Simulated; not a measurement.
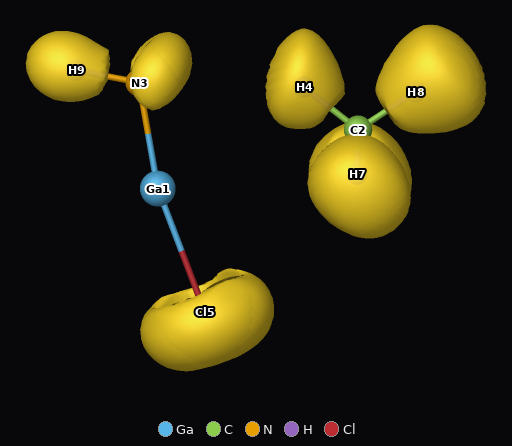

The picture shows: ClGaHN···CH$_{4}$. Isosurface of the electron localisation function at 0.85 (yellow), seen across its widest extent. Only the valence region is drawn (cores and ρ < 0.01 e/Å³ removed).

The product side of a reaction path; geometry: PBE0-D4/def2-TZVP.

These are results of an electronic-structure code, RKS PBE0-D4/def2-TZVPP, not measurements.

The calculation's input:

```
crystal:
  periodic: [false, false, false]
  atoms:
    - {symbol: Ga, position_ang: [-1.055250, -0.429227, -1.415842]}
    - {symbol: C, position_ang: [0.834474, 0.701492, 1.061753]}
    - {symbol: N, position_ang: [-0.725830, -1.957036, -0.707322]}
    - {symbol: H, position_ang: [0.586183, -0.347229, 0.883601]}
    - {symbol: Cl, position_ang: [-1.233393, 1.579631, -1.988400]}
    - {symbol: H, position_ang: [-0.070714, 1.284735, 1.235347]}
    - {symbol: H, position_ang: [1.378440, 1.115231, 0.211713]}
    - {symbol: H, position_ang: [1.466952, 0.761700, 1.947292]}
    - {symbol: H, position_ang: [-1.180861, -2.709296, -1.227942]}
basis:
  gaussian: {orbitals: def2-TZVPP}
hamiltonian: {xc: pbe0, dispersion: d4}
output: {orbitals: {seedname: orbitals}}
```

Command:

```sh
dft run in.yaml --threads 4 --pin off --events-out ev --progress --plain --max-ram 9574MiB
```

> Where are the electrons localised?

The ELF exceeds this value in five regions around hydrogen nuclei, one ring or bowl of non-bonding electrons around Cl and one lobe on N, pointing away from the bonds (lone pairs). Along the contacts the grid gives the following. Ga1···H4 (2.83 Å): the ELF dips to about 0 between them. Ga–N (1.72 Å): the ELF peaks at about 0.75 in the valence shell of N, 0.6 Å from its nucleus, and is about 0.30 at the midpoint.

The PBE0-D4/def2-TZVPP run behind this (9 atoms in its input) took 2.4 s (wall time) on 4 threads of AMD EPYC 7B13. The host was shared, and the program was a development build.
